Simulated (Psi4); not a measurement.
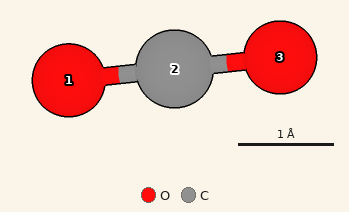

*The input geometry (ball-and-stick view, seen at a tilt; atoms are numbered from 1 in the order of the input).*

Bond lengths as drawn: C–O 1.14 Å.

Geometry relaxation, with input and output: CO2 (part 1 of 3)

CO2, computed with BP86/pcseg-1, RKS, dispersion D3(BJ) (Psi4 1.11).

The geometry comes from this level: GFN2-xTB.

Output
```
Psi4 1.11 release

gradient() will perform analytic gradient computation.

   => Loading Basis Set <=

    Name: PCSEG-1
    Role: ORBITAL
    Keyword: BASIS

   => BP86-D3(BJ): Empirical Dispersion <=

        s6 =       1.000000
        s8 =       3.282200
        a1 =       0.394600
        a2 =       4.851600

         ---------------------------------------------------------
                                   SCF
                              RKS Reference
                        1 Threads,   1525 MiB Core
         ---------------------------------------------------------

  ==> Geometry <==

    Molecular point group: cs
    Full point group: Cs

    Geometry (in Angstrom), charge = 0, multiplicity = 1:

       Center              X                  Y                   Z               Mass
    ------------   -----------------  -----------------  -----------------  -----------------
         O            0.366328093586    -1.083357437011     0.000000000000    15.994914619570
         C            0.000213159160     0.000098525772     0.000000000000    12.000000000000
         O           -0.366488013784     1.083283519188     0.000000000000    15.994914619570

  Running in cs symmetry.

  Rotational constants: A = 18738734.71090  B =      0.40293  C =      0.40293 [cm^-1]
  Rotational constants: A = 561773133879.04956  B =  12079.56474  C =  12079.56448 [MHz]
  Nuclear repulsion =   59.228958234147981

  Charge       = 0
  Multiplicity = 1
  Electrons    = 22
  Nalpha       = 11
  Nbeta        = 11

  ==> Algorithm <==

  SCF Algorithm Type is DF.
  DIIS enabled.
  MOM disabled.
  Fractional occupation disabled.
  Guess Type is SAD.
  Energy threshold   = 1.00e-08
  Density threshold  = 1.00e-08
  Integral threshold = 1.00e-12

  ==> Primary Basis <==

  Basis Set: PCSEG-1
    Blend: PCSEG-1
    Number of shells: 18
    Number of basis functions: 42
    Number of Cartesian functions: 45
    Spherical Harmonics?: true
    Max angular momentum: 2

  ==> DFT Potential <==

   => LibXC <=

    Version 7.1.2

   => Composite Functional: BP86-D3BJ2B <=

    BP86 GGA Exchange-Correlation Functional

    Deriv               =              1
    GGA                 =           TRUE
    Meta                =          FALSE

    Exchange Hybrid     =          FALSE
    MP2 Hybrid          =          FALSE

   => Exchange Functionals <=

    1.0000     XC_GGA_X_B88

   => Correlation Functionals <=

    1.0000     XC_GGA_C_P86

   => LibXC Density Thresholds  <==

    XC_GGA_C_P86:  1.00E-15
    XC_GGA_X_B88:  1.00E-15

   => Molecular Quadrature <=

    Radial Scheme          =       TREUTLER
    Pruning Scheme         =           NONE
    Nuclear Scheme         =       TREUTLER

    Blocking Scheme        =         OCTREE
    BS radius alpha        =              1
    Pruning alpha          =              1
    Radial Points          =             75
    Spherical Points       =            302
    Total Points           =          64660
    Total Blocks           =            550
    Max Points             =            255
    Max Functions          =             41
    Weights Tolerance      =       1.00E-15

   => Loading Basis Set <=

    Name: (PCSEG-1 AUX)
    Role: JKFIT
    Keyword: DF_BASIS_SCF

  ==> Integral Setup <==

  DFHelper Memory: AOs need 0.004 GiB; user supplied 1.045 GiB.
  SCF_SUBTYPE=INCORE selected. In-core MEM_DF algorithm will be used.
  Using in-core AOs.

  ==> MemDFJK: Density-Fitted J/K Matrices <==

    J tasked:                   Yes
    K tasked:                    No
    wK tasked:                   No
    Memory [MiB]:              1069
    Algorithm:                 Core
    Schwarz Cutoff:           1E-12
    Mask sparsity (%):       0.1134
    Fitting Condition:        1E-10

   => Auxiliary Basis Set <=

  Basis Set: (PCSEG-1 AUX)
    Blend: DEF2-UNIVERSAL-JKFIT
    Number of shells: 75
    Number of basis functions: 229
    Number of Cartesian functions: 275
    Spherical Harmonics?: true
    Max angular momentum: 4

  Cached 100.0% of DFT collocation blocks in 0.073 [GiB].

  Minimum eigenvalue in the overlap matrix is 2.0407276604E-02.
  Reciprocal condition number of the overlap matrix is 5.6193607776E-03.
    Using symmetric orthogonalization.

  ==> Pre-Iterations <==

  SCF Guess: Superposition of Atomic Densities via on-the-fly atomic UHF (no occupation information).

   -------------------------
    Irrep   Nso     Nmo
   -------------------------
     A'        30      30
     A"        12      12
   -------------------------
    Total      42      42
   -------------------------

  ==> Iterations <==

                           Total Energy        Delta E     RMS |[F,P]|

   @DF-RKS iter SAD:  -188.27317667816592   -1.88273e+02   0.00000e+00
   @DF-RKS iter   1:  -188.40195273486154   -1.28776e-01   2.03563e-02 DIIS/ADIIS
   @DF-RKS iter   2:  -188.14781177570833    2.54141e-01   3.32589e-02 DIIS/ADIIS
   @DF-RKS iter   3:  -188.55352495064349   -4.05713e-01   4.27996e-03 DIIS/ADIIS
   @DF-RKS iter   4:  -188.56256494761450   -9.04000e-03   4.40632e-04 DIIS/ADIIS
   @DF-RKS iter   5:  -188.56264753744824   -8.25898e-05   3.91503e-05 DIIS
   @DF-RKS iter   6:  -188.56264785133243   -3.13884e-07   2.60443e-05 DIIS
   @DF-RKS iter   7:  -188.56264809809070   -2.46758e-07   8.04270e-06 DIIS
   @DF-RKS iter   8:  -188.56264812355974   -2.54690e-08   3.50871e-08 DIIS
   @DF-RKS iter   9:  -188.56264812356017   -4.26326e-13   2.62829e-09 DIIS
  Energy and wave function converged.

  ==> Post-Iterations <==

   Electrons on quadrature grid:
      Ntotal   =   21.9999991694 ; deviation = -8.306e-07

    Orbital Energies [Eh]
    ---------------------

    Doubly Occupied:

       1Ap   -18.848643     2Ap   -18.848609     3Ap   -10.078497
       4Ap    -1.090530     5Ap    -1.052888     6Ap    -0.506086
       1App   -0.478396     7Ap    -0.478396     8Ap    -0.468530
       2App   -0.336729     9Ap    -0.336729

    Virtual:

      10Ap     0.002892     3App    0.002892    11Ap     0.037498
      12Ap     0.273395     4App    0.330495    13Ap     0.330495
      14Ap     0.495504    15Ap     0.646057    16Ap     0.671044
       5App    0.736799    17Ap     0.736799    18Ap     0.923846
       6App    0.923846    19Ap     1.007849     7App    1.408904
      20Ap     1.408904     8App    1.450492    21Ap     1.450492
      22Ap     1.510770    23Ap     1.739728    24Ap     2.040169
       9App    2.040169    25Ap     2.235475    10App    2.235475
      26Ap     2.353849    11App    2.353850    27Ap     2.783603
      28Ap     3.076261    12App    3.174804    29Ap     3.174804
      30Ap     3.276383

    Final Occupation by Irrep:
             Ap   App
    DOCC [     9,    2 ]
    NA   [     9,    2 ]
    NB   [     9,    2 ]

  @DF-RKS Final Energy:  -188.56264812356017

   => Energetics <=

    Nuclear Repulsion Energy =             59.2289582341479814
    One-Electron Energy =                -374.3474703642462487
    Two-Electron Energy =                 149.1421926194204275
    DFT Exchange-Correlation Energy =     -22.5849176873321369
    Empirical Dispersion Energy =          -0.0014109255501614
    VV10 Nonlocal Energy =                  0.0000000000000000
    Total Energy =                       -188.5626481235601659

Computation Completed

Properties will be evaluated at   0.000000,   0.000000,   0.000000 [a0]

Properties computed using the SCF density matrix

 Multipole Moments:

 ------------------------------------------------------------------------------------
     Multipole            Electronic (a.u.)      Nuclear  (a.u.)        Total (a.u.)
 ------------------------------------------------------------------------------------

 L = 1.  Multiply by 2.5417464519 to convert [e a0] to [Debye]
 Dipole X            :          0.0002490           -0.0000008            0.0002482
 Dipole Y            :          0.0002436           -0.0000004            0.0002433
 Dipole Z            :          0.0000000            0.0000000            0.0000000
 Magnitude           :                                                    0.0003475

 ------------------------------------------------------------------------------------

	total time  =          3 seconds =       0.05 minutes

         ------------------------------------------------------------
                                   SCF GRAD
         ------------------------------------------------------------

  ==> Geometry <==

    Molecular point group: cs
    Full point group: Cs

    Geometry (in Angstrom), charge = 0, multiplicity = 1:

       Center              X                  Y                   Z               Mass
    ------------   -----------------  -----------------  -----------------  -----------------
         O            0.366328093586    -1.083357437011     0.000000000000    15.994914619570
         C            0.000213159160     0.000098525772     0.000000000000    12.000000000000
         O           -0.366488013784     1.083283519188     0.000000000000    15.994914619570

  Nuclear repulsion =   59.228958234147996

  ==> Basis Set <==

  Basis Set: PCSEG-1
    Blend: PCSEG-1
    Number of shells: 18
    Number of basis functions: 42
    Number of Cartesian functions: 45
    Spherical Harmonics?: true
    Max angular momentum: 2

  ==> DFJKGrad: Density-Fitted SCF Gradients <==

    Gradient:                    1
    J tasked:                  Yes
    K tasked:                   No
    wK tasked:                  No
    Integrals threads:           1
    Memory [MiB]:             1144
    Schwarz Cutoff:          1E-12
    Fitting Condition:       1E-10

   => Auxiliary Basis Set <=

  Basis Set: (PCSEG-1 AUX)
    Blend: DEF2-UNIVERSAL-JKFIT
    Number of shells: 75
    Number of basis functions: 229
    Number of Cartesian functions: 275
    Spherical Harmonics?: true
    Max angular momentum: 4

   => Molecular Quadrature <=

    Radial Scheme          =       TREUTLER
    Pruning Scheme         =           NONE
    Nuclear Scheme         =       TREUTLER

    Blocking Scheme        =         OCTREE
    BS radius alpha        =              1
    Pruning alpha          =              1
    Radial Points          =             75
    Spherical Points       =            302
    Total Points           =          64660
    Total Blocks           =            550
    Max Points             =            255
    Max Functions          =             41
    Weights Tolerance      =       1.00E-15

  -Total Gradient:
     Atom            X                  Y                   Z
    ------   -----------------  -----------------  -----------------
       1       -0.024123949077     0.071243959043     0.000000000000
       2        0.000000385823     0.000161261107     0.000000000000
       3        0.024123841221    -0.071405120613     0.000000000000

	total time  =          1 seconds =       0.02 minutes

    			-----------------------------------------

    			 OPTKING 3.0: for geometry optimizations

    			        with contributions from

    			-----------------------------------------

	                            ===> Fragment 1 <==

	 Z (Atomic Numbers)          Masses                          Geom
	       8.000000            15.994915          0.69225977 -2.04724885  0.00000000
	       6.000000            12.000000          0.00040281  0.00018619  0.00000000
	       8.000000            15.994915         -0.69256197  2.04710917  0.00000000

	 - Coordinate -           - BOHR/RAD -       - ANG/DEG -
	 R(1,2)           =         2.161170           1.143642
	 R(2,3)           =         2.161040           1.143573
	 L(1,2,3)         =         3.141031         179.967828
	 l(1,2,3)         =         3.141593         180.000000

	        --- Internal Coordinate Step in ANG or DEG, aJ/ANG or AJ/DEG ---
	-------------------------------------------------------------------------------
	           Coordinate      Previous         Force          Change          New
	           ----------      --------        ------          ------        ------
	               R(1,2)       1.14364        0.61970        0.02844       1.17209
	               R(2,3)       1.14357        0.62095        0.02849       1.17206
	             L(1,2,3)     179.96783        0.00001        0.02260     179.99043
	             l(1,2,3)     180.00000        0.00000        0.00000     180.00000
	-------------------------------------------------------------------------------

	                                 ==> Convergence Check <==

	Measures of convergence in internal coordinates in au.

	Criteria marked as inactive (o), active & met (*), and active & unmet ( ).

	----------------------------------------------------------------------------------------------~
	   Step    Total Energy     Delta E     Max Force     RMS Force      Max Disp      RMS Disp   ~
	----------------------------------------------------------------------------------------------~
	  Convergence Criteria     1.00e-06 *    3.00e-04 *             o    1.20e-03 *             o~
	----------------------------------------------------------------------------------------------~
	     1    -188.56264812   -1.89e+02      7.54e-02      5.32e-02 o    5.38e-02      3.80e-02 o  ~
	----------------------------------------------------------------------------------------------

Next Geometry in Ang
	Fragment 1 (Ang)

	    O   0.3755170270  -1.1102932305   0.0000000000
	    C   0.0000772974   0.0000358794   0.0000000000
	    O  -0.3755410854   1.1102819591   0.0000000000

    Structure for next step:
    Molecular point group: cs
    Full point group: C1

    Geometry (in Angstrom), charge = 0, multiplicity = 1:

    O            0.000071206936     0.000000000000    -1.172078264185
    C            0.000071206936     0.000000000000     0.000007791902
    O           -0.000124629118     0.000000000000     1.172072418400

gradient() will perform analytic gradient computation.

  ==> Geometry <==

    Molecular point group: cs
    Full point group: C1

    Geometry (in Angstrom), charge = 0, multiplicity = 1:

       Center              X                  Y                   Z               Mass
    ------------   -----------------  -----------------  -----------------  -----------------
         O            0.000071206936     0.000000000000    -1.172078264185    15.994914619570
         C            0.000071206936     0.000000000000     0.000007791902    12.000000000000
         O           -0.000124629118     0.000000000000     1.172072418400    15.994914619570

  Running in cs symmetry.

  Rotational constants: A = 201475552.54060  B =      0.38360  C =      0.38360 [cm^-1]
  Rotational constants: A = 6040085112305.45801  B =  11499.90403  C =  11499.90401 [MHz]
  Nuclear repulsion =   57.790382725441447

  Charge       = 0
  Multiplicity = 1
  Electrons    = 22
  Nalpha       = 11
  Nbeta        = 11

  ==> Algorithm <==
```

Timing: the Psi4 run behind this (3 atoms in its input) needed 14 s (wall time) on one thread of Intel Xeon Platinum 8259CL (Skylake/Cascade Lake). Command: `psi4 calc.inp calc.out -n 1`. The host was shared with other jobs.
